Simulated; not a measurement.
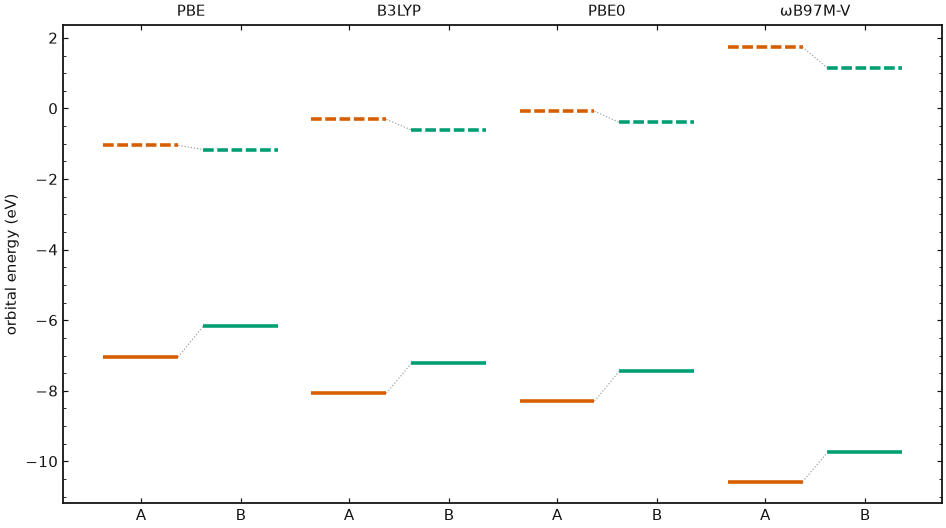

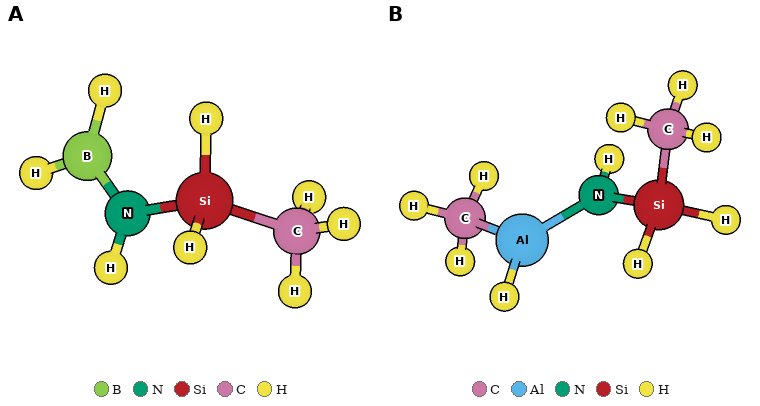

One change: A, CH₈BNSi (SMILES BN[SiH2]C), becomes B, C₂H₁₀AlNSi (SMILES [CH3][AlH][NH][SiH2]C). BH₂ on N is replaced by CH₄Al (bound through Al). HOMO (solid) and LUMO (dashed) computed in def2-TZVPP at PBE0-D4/def2-TZVP geometries, both minima by their frequencies, gas phase. Empty levels above zero depend strongly on the basis.

What does the change do to HOMO and LUMO?

PBE: the HOMO rises by 0.87 eV, the LUMO falls by 0.12 eV, and the separation goes from 5.99 to 5.00 eV. B3LYP: the HOMO rises by 0.85 eV, the LUMO falls by 0.30 eV, and the separation goes from 7.76 to 6.61 eV. PBE0: the HOMO rises by 0.85 eV, the LUMO falls by 0.32 eV, and the separation goes from 8.22 to 7.04 eV. ωB97M-V: the HOMO rises by 0.83 eV, the LUMO falls by 0.60 eV, and the separation goes from 12.32 to 10.88 eV.

Do the functionals agree on the effect?

They agree on the direction for both levels; the HOMO shift lies between 0.83 and 0.87 eV and the LUMO shift between −0.60 and −0.12 eV, while the separations themselves differ by up to 6.3 eV between functionals.

Known limits of this run: one conformer of each flexible molecule.
